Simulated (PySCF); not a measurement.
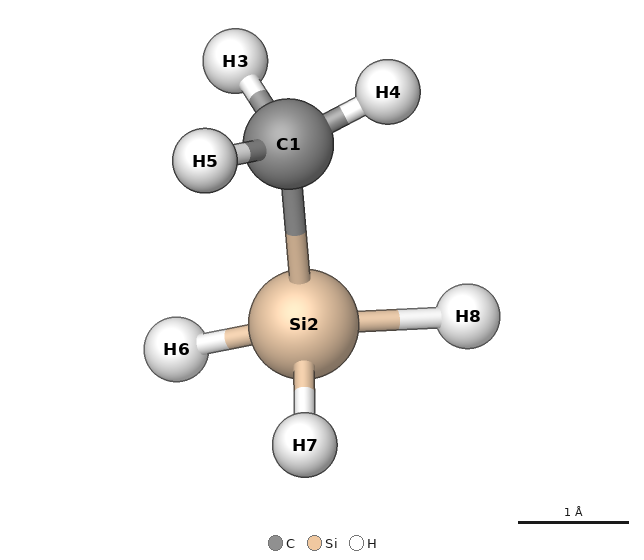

Orthographic view with a scale bar. Geometry: a frame of a GFN2-xTB molecular-dynamics simulation, not a minimum.

Write Cartesian coordinates in Å in the frame of the picture: x to the right, y up, z towards the viewer, origin at the mean of the atomic positions.

```xyz
8
CH6Si
C   -0.07   0.84   0.56
Si   0.07  -0.80  -0.50
H   -0.55   1.60  -0.08
H    0.84   1.32   0.52
H   -0.83   0.69   1.38
H   -1.09  -1.03  -1.23
H    0.08  -1.90   0.36
H    1.56  -0.73  -1.01
```

Cost: the PBE0/pcSseg-1 NMR shielding run behind this (8 atoms in its input) needed 6.7 s of wall time on one thread (processor not recorded).
